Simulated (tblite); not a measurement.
## Run report: PN₃H₆O, geometry relaxation (part 1 of 2)

System: PN₃H₆O, SMILES NP(N)(N)=O.
Method: GFN2-xTB geometry optimisation, gas phase (tblite 0.8.0).

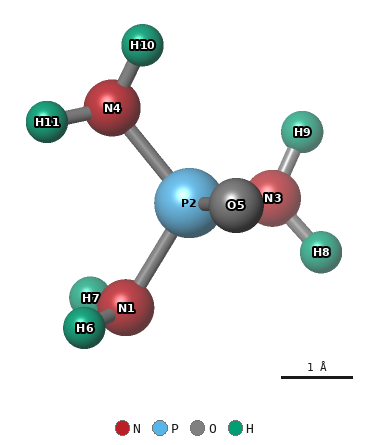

*The starting structure (ball-and-stick view, seen at a tilt; atoms are numbered from 1 in the order of the input).*

Bond lengths as drawn: H–N 1.02 to 1.06 Å, N–P 1.74 to 1.76 Å and O–P 1.52 Å.

**Input**
```
{"job": {"kind": "relax", "xc": "GFN2-xTB", "basis": "xTB"}, "charge": 0, "multiplicity": 1}
N     -1.263761    -1.069157    -0.299778
P      0.034488    -0.054405     0.325439
N      1.501565    -0.795794    -0.254372
N     -0.169868     1.566148    -0.270190
O     -0.003076    -0.008260     1.848330
H     -2.175264    -0.883726     0.130470
H     -1.239379    -0.963319    -1.322340
H      1.655707    -1.732995     0.149253
H      2.331167    -0.171352    -0.204487
H      0.463873     2.255353     0.180600
H     -1.178541     1.884882    -0.280459
```

The first line tells a small driver script what to run in tblite; the rest is the geometry in Å.

Hardware: 1 CPU thread, shared host.

Command:
```bash
OMP_NUM_THREADS=1 python <driver script> task.json out
```

**Output**
```
step      E/eV     max force
  0    -502.31963    3.415
  1    -502.56154    1.897
  2    -502.71833    1.230
  3    -502.87572    1.117
  4    -502.91225    0.637
  5    -502.94871    0.418
  6    -502.96879    0.566
  7    -502.98647    0.474
  8    -502.99876    0.283
  9    -503.00517    0.172
 10    -503.00746    0.109
 11    -503.00852    0.093
 12    -503.00983    0.128
 13    -503.01209    0.232
 14    -503.01489    0.270
 15    -503.01719    0.184
 16    -503.01863    0.106
 17    -503.01971    0.104
 18    -503.02067    0.123
 19    -503.02133    0.096
 20    -503.02167    0.049
 21    -503.02192    0.054
 22    -503.02222    0.067
 23    -503.02255    0.079
 24    -503.02284    0.053
 25    -503.02312    0.060
 26    -503.02351    0.071
 27    -503.02407    0.091
 28    -503.02465    0.089
 29    -503.02501    0.042
 30    -503.02517    0.032
 31    -503.02532    0.040
 32    -503.02558    0.073
 33    -503.02594    0.084
 34    -503.02628    0.056
 35    -503.02648    0.036
 36    -503.02664    0.038
 37    -503.02684    0.061
 38    -503.02711    0.070
 39    -503.02743    0.058
 40    -503.02779    0.062
 41    -503.02820    0.068
 42    -503.02866    0.078
 43    -503.02909    0.066
 44    -503.02938    0.051
 45    -503.02960    0.062
 46    -503.02988    0.065
 47    -503.03041    0.071
 48    -503.03079    0.053
 49    -503.03099    0.034
 50    -503.03107    0.022
 51    -503.03113    0.020
 52    -503.03123    0.027
 53    -503.03138    0.034
 54    -503.03154    0.028
 55    -503.03169    0.052
 56    -503.03189    0.053
 57    -503.03235    0.075
 58    -503.03348    0.090
 59    -503.03441    0.124
 60    -503.03391    0.288
 61    -503.03536    0.089
 62    -503.03558    0.064
 63    -503.03579    0.045
 64    -503.03599    0.086
 65    -503.03622    0.094
 66    -503.03732    0.151
 67    -503.03948    0.261
 68    -503.04404    0.278
 69    -503.01979    1.143
 70    -503.04773    0.451
 71    -503.04871    0.501
 72    -503.05564    0.137
 73    -503.05903    0.435
 74    -503.06240    0.272
 75    -503.06831    0.176
 76    -503.07121    0.219
 77    -503.06847    0.462
 78    -503.07602    0.165
 79    -503.07811    0.174
 80    -503.08200    0.235
 81    -503.08631    0.209
 82    -503.09049    0.174
 83    -503.09733    0.267
 84    -503.10551    0.349
 85    -503.10978    0.389
 86    -503.11334    0.259
 87    -503.11591    0.134
 88    -503.12037    0.206
 89    -503.12460    0.278
 90    -503.12962    0.215
 91    -503.13191    0.294
 92    -503.13381    0.166
 93    -503.13538    0.157
 94    -503.13706    0.240
 95    -503.13787    0.096
 96    -503.13840    0.110
 97    -503.13897    0.054
 98    -503.13923    0.052
 99    -503.13961    0.046
100    -503.13989    0.062
101    -503.14024    0.053
102    -503.14062    0.055
103    -503.14094    0.068
104    -503.14110    0.051
105    -503.14119    0.037
106    -503.14128    0.027
107    -503.14141    0.035
108    -503.14156    0.034
109    -503.14173    0.042
110    -503.14190    0.039
111    -503.14200    0.033
112    -503.14208    0.029
113    -503.14218    0.031
114    -503.14236    0.045
115    -503.14260    0.043
116    -503.14281    0.036
117    -503.14294    0.039
118    -503.14303    0.032
119    -503.14313    0.037
120    -503.14328    0.036
121    -503.14365    0.037
122    -503.14398    0.049
123    -503.14434    0.053
124    -503.14464    0.047
125    -503.14490    0.041
126    -503.14492    0.056
127    -503.14511    0.030
128    -503.14518    0.031
129    -503.14528    0.030
130    -503.14532    0.018
131    -503.14537    0.010
132    -503.14538    0.011
133    -503.14540    0.011
134    -503.14541    0.010
135    -503.14542    0.007
```

**Trajectory as extended XYZ (Å, eV, eV/Å), 28 frames, from step=0 to step=135**
```
11
Properties=species:S:1:pos:R:3:forces:R:3 step=0 energy=-502.31963
N    -1.2638   -1.0692   -0.2998    1.6850   1.3060  -0.2770
P     0.0345   -0.0544    0.3254   -0.8290  -0.5460   3.2670
N     1.5016   -0.7958   -0.2544   -0.5990   0.8510  -0.3540
N    -0.1699    1.5661   -0.2702   -0.2350  -0.0490  -0.5110
O    -0.0031   -0.0083    1.8483    0.0510  -0.2920  -2.5090
H    -2.1753   -0.8837    0.1305    0.6720   0.0670  -0.3060
H    -1.2394   -0.9633   -1.3223   -0.3870  -0.1780   0.6480
H     1.6557   -1.7330    0.1493   -0.2210   1.0300  -0.0870
H     2.3312   -0.1714   -0.2045   -0.9670  -0.7470   0.1530
H     0.4639    2.2554    0.1806   -0.8670  -0.8700  -0.2820
H    -1.1785    1.8849   -0.2805    1.6970  -0.5710   0.2570
11
Properties=species:S:1:pos:R:3:forces:R:3 step=5 energy=-502.94871
N    -1.1740   -0.9808   -0.3016    0.0760  -0.0920   0.0790
P     0.0236   -0.0430    0.3935   -0.2670  -0.3120   0.0790
N     1.4014   -0.7341   -0.2978    0.0680   0.0190  -0.1000
N    -0.1278    1.4895   -0.3303    0.0500   0.2730   0.0060
O    -0.0201   -0.0425    1.8640   -0.0580   0.0230   0.0170
H    -2.0834   -0.8808    0.1162   -0.0190   0.0210   0.2470
H    -1.2481   -0.9727   -1.3029    0.2200   0.0770  -0.1670
H     1.6059   -1.6265    0.1410   -0.3810   0.0010   0.0090
H     2.2479   -0.1964   -0.1893   -0.0500   0.4000  -0.0640
H     0.4149    2.1822    0.1689    0.3150  -0.0850  -0.0070
H    -1.0836    1.8325   -0.2592    0.0460  -0.3250  -0.0990
11
Properties=species:S:1:pos:R:3:forces:R:3 step=10 energy=-503.00746
N    -1.1686   -0.9934   -0.3003   -0.0110  -0.0610   0.0290
P     0.0101   -0.0538    0.3993    0.0610   0.0730   0.0530
N     1.3853   -0.7097   -0.3124   -0.0220   0.0180   0.0080
N    -0.1004    1.4796   -0.3298    0.0170  -0.0470  -0.0010
O    -0.0395   -0.0498    1.8708   -0.0500  -0.0300  -0.0120
H    -2.0636   -0.8821    0.1499   -0.0450  -0.0630  -0.0370
H    -1.2084   -0.9578   -1.3071   -0.0130   0.0340   0.0530
H     1.5345   -1.6058    0.1367    0.0640  -0.0020  -0.0460
H     2.2098   -0.1347   -0.1977   -0.0590   0.0190   0.0070
H     0.4649    2.1567    0.1672    0.0280  -0.0320  -0.0210
H    -1.0672    1.7782   -0.2742    0.0300   0.0910  -0.0340
11
Properties=species:S:1:pos:R:3:forces:R:3 step=15 energy=-503.01719
N    -1.1679   -1.0163   -0.2810   -0.0490   0.0670  -0.0610
P     0.0013   -0.0556    0.4135   -0.1410  -0.1190  -0.0060
N     1.3740   -0.6989   -0.3101   -0.0050   0.0120   0.0240
N    -0.0903    1.4701   -0.3310   -0.0140   0.0140   0.0070
O    -0.0640   -0.0600    1.8825    0.0450   0.0560   0.0910
H    -2.0785   -0.9166    0.1413    0.0180  -0.0300   0.0730
H    -1.2042   -0.9372   -1.2839    0.0140  -0.0320  -0.0910
H     1.5523   -1.6029    0.1102    0.0360   0.0190  -0.0180
H     2.1819   -0.1034   -0.1969    0.0340   0.0140   0.0000
H     0.4963    2.1367    0.1550    0.0260  -0.0200  -0.0170
H    -1.0439    1.8116   -0.2970    0.0340   0.0190  -0.0030
11
Properties=species:S:1:pos:R:3:forces:R:3 step=20 energy=-503.02167
N    -1.1782   -1.0153   -0.2851    0.0100   0.0300   0.0050
P    -0.0134   -0.0629    0.4236    0.0240   0.0240  -0.0090
N     1.3667   -0.6903   -0.3024    0.0180  -0.0100  -0.0060
N    -0.0875    1.4612   -0.3272   -0.0010   0.0230  -0.0140
O    -0.0698   -0.0567    1.8942   -0.0250  -0.0110  -0.0160
H    -2.0845   -0.9401    0.1505    0.0050  -0.0250  -0.0090
H    -1.2029   -0.9350   -1.2895   -0.0450  -0.0170   0.0080
H     1.5684   -1.5984    0.0953    0.0020  -0.0060   0.0150
H     2.1706   -0.0875   -0.1957   -0.0090   0.0210   0.0090
H     0.5164    2.1207    0.1460    0.0320  -0.0210   0.0020
H    -1.0291    1.8318   -0.3072   -0.0120  -0.0070   0.0160
11
Properties=species:S:1:pos:R:3:forces:R:3 step=25 energy=-503.02312
N    -1.1811   -1.0057   -0.2883   -0.0170  -0.0550  -0.0160
P    -0.0148   -0.0604    0.4218   -0.0040  -0.0020  -0.0180
N     1.3686   -0.6881   -0.2997   -0.0090   0.0150   0.0050
N    -0.0845    1.4631   -0.3298    0.0210  -0.0210   0.0010
O    -0.0794   -0.0576    1.8923   -0.0090   0.0000  -0.0310
H    -2.0844   -0.9587    0.1552   -0.0020  -0.0030   0.0240
H    -1.2187   -0.9413   -1.2925   -0.0110   0.0090  -0.0080
H     1.5762   -1.5961    0.0960    0.0030   0.0280   0.0180
H     2.1647   -0.0748   -0.1919    0.0050  -0.0140   0.0040
H     0.5351    2.1090    0.1419   -0.0140   0.0280  -0.0130
H    -1.0248    1.8379   -0.3025    0.0360   0.0150   0.0350
11
Properties=species:S:1:pos:R:3:forces:R:3 step=30 energy=-503.02517
N    -1.1884   -1.0104   -0.2976    0.0210   0.0010  -0.0050
P    -0.0211   -0.0617    0.4096   -0.0010  -0.0080   0.0050
N     1.3717   -0.6824   -0.2975    0.0050  -0.0120  -0.0050
N    -0.0738    1.4649   -0.3373   -0.0280   0.0020   0.0050
O    -0.0989   -0.0593    1.8792   -0.0110  -0.0050   0.0090
H    -2.0812   -0.9871    0.1697    0.0290   0.0070   0.0050
H    -1.2512   -0.9478   -1.3003    0.0040   0.0200  -0.0060
H     1.5880   -1.5832    0.1083   -0.0070  -0.0090   0.0170
H     2.1606   -0.0607   -0.1841   -0.0010   0.0000  -0.0090
H     0.5583    2.1027    0.1307    0.0080  -0.0200  -0.0200
H    -1.0070    1.8523   -0.2781   -0.0200   0.0240   0.0050
11
Properties=species:S:1:pos:R:3:forces:R:3 step=35 energy=-503.02648
N    -1.1833   -1.0176   -0.3074   -0.0110   0.0020   0.0020
P    -0.0247   -0.0640    0.4040   -0.0160   0.0100   0.0020
N     1.3737   -0.6824   -0.2953   -0.0070   0.0180   0.0310
N    -0.0813    1.4642   -0.3393    0.0010   0.0060  -0.0220
O    -0.1169   -0.0647    1.8731    0.0160  -0.0140   0.0090
H    -2.0639   -1.0021    0.1821   -0.0180  -0.0130  -0.0160
H    -1.2684   -0.9384   -1.3074    0.0080   0.0180   0.0040
H     1.5913   -1.5767    0.1254   -0.0010   0.0090   0.0010
H     2.1571   -0.0536   -0.1849    0.0220  -0.0110  -0.0120
H     0.5770    2.0882    0.1103    0.0110  -0.0020  -0.0200
H    -1.0035    1.8744   -0.2581   -0.0060  -0.0240   0.0210
11
Properties=species:S:1:pos:R:3:forces:R:3 step=40 energy=-503.02779
N    -1.1824   -1.0208   -0.3147   -0.0040   0.0280   0.0020
P    -0.0305   -0.0621    0.4028    0.0220  -0.0320   0.0120
N     1.3747   -0.6759   -0.2822    0.0250  -0.0230  -0.0520
N    -0.0897    1.4631   -0.3474   -0.0040  -0.0220   0.0390
O    -0.1269   -0.0739    1.8715   -0.0210   0.0370   0.0150
H    -2.0588   -1.0213    0.1832   -0.0120  -0.0130  -0.0210
H    -1.2786   -0.9195   -1.3118    0.0060   0.0070   0.0030
H     1.5924   -1.5675    0.1428   -0.0070  -0.0060   0.0120
H     2.1647   -0.0529   -0.1917   -0.0060   0.0180   0.0070
H     0.5958    2.0745    0.0791   -0.0170   0.0130  -0.0360
H    -1.0038    1.8838   -0.2290    0.0170  -0.0060   0.0190
11
Properties=species:S:1:pos:R:3:forces:R:3 step=45 energy=-503.02960
N    -1.1831   -1.0174   -0.3263    0.0260  -0.0200  -0.0050
P    -0.0339   -0.0667    0.4047    0.0100   0.0470  -0.0090
N     1.3804   -0.6735   -0.2756   -0.0370  -0.0100   0.0350
N    -0.1032    1.4544   -0.3487    0.0060  -0.0230  -0.0280
O    -0.1476   -0.0770    1.8727    0.0210  -0.0150  -0.0210
H    -2.0542   -1.0573    0.1775   -0.0170   0.0070   0.0150
H    -1.2923   -0.8877   -1.3181    0.0200  -0.0020  -0.0180
H     1.5960   -1.5542    0.1730    0.0290  -0.0180  -0.0130
H     2.1707   -0.0474   -0.1985   -0.0590  -0.0090   0.0170
H     0.6209    2.0589    0.0147    0.0420   0.0380  -0.0030
H    -0.9968    1.8954   -0.1730   -0.0400   0.0050   0.0290
11
Properties=species:S:1:pos:R:3:forces:R:3 step=50 energy=-503.03107
N    -1.1811   -1.0176   -0.3321    0.0030   0.0030  -0.0020
P    -0.0362   -0.0659    0.4055   -0.0040  -0.0090  -0.0050
N     1.3759   -0.6795   -0.2691    0.0110   0.0050   0.0030
N    -0.1100    1.4539   -0.3504   -0.0070   0.0030  -0.0050
O    -0.1519   -0.0777    1.8729   -0.0010  -0.0040   0.0030
H    -2.0520   -1.0718    0.1711   -0.0100   0.0150   0.0010
H    -1.2893   -0.8712   -1.3223    0.0070  -0.0180   0.0040
H     1.6043   -1.5542    0.1854   -0.0090  -0.0050  -0.0080
H     2.1585   -0.0453   -0.1966    0.0080   0.0150   0.0050
H     0.6339    2.0596   -0.0275   -0.0130  -0.0160  -0.0080
H    -0.9953    1.8970   -0.1343    0.0160   0.0100   0.0130
11
Properties=species:S:1:pos:R:3:forces:R:3 step=55 energy=-503.03169
N    -1.1820   -1.0204   -0.3382    0.0120  -0.0190  -0.0010
P    -0.0411   -0.0685    0.4037    0.0030   0.0070   0.0110
N     1.3787   -0.6754   -0.2604   -0.0150   0.0130  -0.0270
N    -0.1216    1.4501   -0.3556   -0.0010  -0.0130   0.0180
O    -0.1645   -0.0831    1.8706   -0.0080   0.0110  -0.0020
H    -2.0502   -1.0829    0.1684   -0.0140   0.0150  -0.0080
H    -1.2927   -0.8673   -1.3270   -0.0020  -0.0200   0.0010
H     1.6083   -1.5497    0.1947    0.0070   0.0270  -0.0120
H     2.1550   -0.0325   -0.1917    0.0100  -0.0260   0.0190
H     0.6478    2.0428   -0.0743    0.0510   0.0040  -0.0070
H    -0.9808    1.9143   -0.0876   -0.0420  -0.0010   0.0070
11
Properties=species:S:1:pos:R:3:forces:R:3 step=60 energy=-503.03391
N    -1.1796   -1.0531   -0.3319   -0.0770   0.0330   0.0190
P    -0.0543   -0.0734    0.4053    0.0280  -0.0190   0.0000
N     1.3772   -0.6482   -0.2659    0.0310   0.0070   0.0060
N    -0.1668    1.4453   -0.3474    0.0650   0.2040   0.1110
O    -0.1799   -0.0852    1.8718   -0.0180   0.0160  -0.0080
H    -2.0783   -1.0216    0.1295    0.0840  -0.0390  -0.0300
H    -1.2490   -0.9377   -1.3313    0.0240  -0.0020   0.0300
H     1.6098   -1.5366    0.1589   -0.0430  -0.0240  -0.0200
H     2.1480   -0.0072   -0.1316   -0.0060  -0.0120   0.0030
H     0.6808    1.9930   -0.2131   -0.2620  -0.1120  -0.0380
H    -0.9510    1.9521    0.0580    0.1730  -0.0510  -0.0730
```

Cost: the GFN2-xTB geometry optimisation behind this (11 atoms in its input) took 0.42 s on one thread of Arm Neoverse V2. The machine was shared with other jobs, which can slow a run.
